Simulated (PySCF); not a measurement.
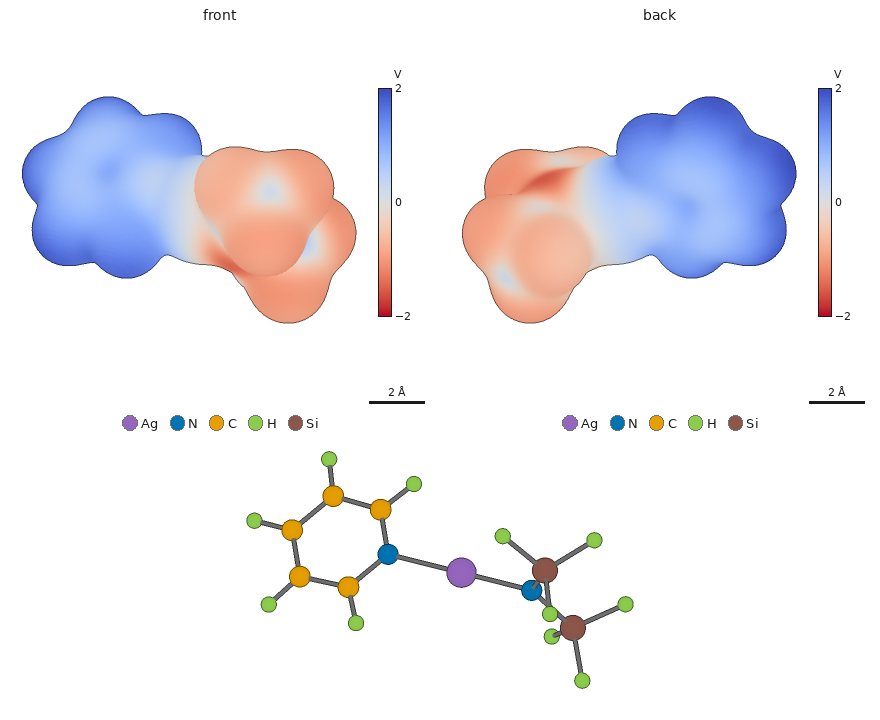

*C5H11AgN2Si2 (Ag(py)(N(SiH3)2)). The molecular electrostatic potential painted on the density surface at 0.002 e/bohr³, seen from the front and from behind; the colour scale runs from red (negative) to blue (positive). The bare structure is drawn below in the same view.*

Geometry: PBE0-D3(BJ)/def2-SVP; core potentials replace the inner electrons of Ag.

Method: PySCF 2.14.0, CAM-B3LYP/def2-SVPD, SCF density, gas phase, scalar-relativistic core potentials on the heavy atoms.

The calculation's input:

```
{"job": {"kind": "uv", "xc": "CAM-B3LYP", "basis": "def2-SVPD", "ip": false, "nstates": 10}, "charge": 0, "multiplicity": 1}
Ag    -0.042676     0.007342    -0.690750
N     -0.018846    -0.007168     1.443573
C      1.139708    -0.090806     2.111149
C      1.201266    -0.093992     3.499758
C      0.016018    -0.005831     4.223857
C     -1.187905     0.081174     3.530053
C     -1.160528     0.076727     2.140517
H      2.047514    -0.157702     1.507556
H      2.169466    -0.164140     3.997969
H      0.029900    -0.005196     5.316111
H     -2.143181     0.151438     4.052615
H     -2.083277     0.141824     1.559353
N     -0.067513     0.008608    -2.725530
Si    -0.005661     1.523926    -3.536888
Si    -0.035255    -1.505733    -3.540072
H      1.268964     1.752735    -4.307469
H     -0.115925     2.659026    -2.558498
H     -1.117315     1.707338    -4.536742
H     -1.146766    -1.661815    -4.544546
H     -0.171956    -2.641162    -2.565351
H      1.237220    -1.760593    -4.306233
```

Command:

```sh
OMP_NUM_THREADS=1 python probes_run.py task.json out
```

Where is the surface potential most negative and most positive?

The most negative region (about −1.4 V) lies over N13, the most positive (about +1.9 V) over H9, H10 and H11. N13 is a likely acceptor of a hydrogen bond.

The TDDFT CAM-B3LYP/def2-SVPD run behind this (21 atoms in its input) took 4.3 min of wall time on one thread of Arm Neoverse V1, with a peak memory of 2 GiB. The host was shared with other jobs, which can slow a run.
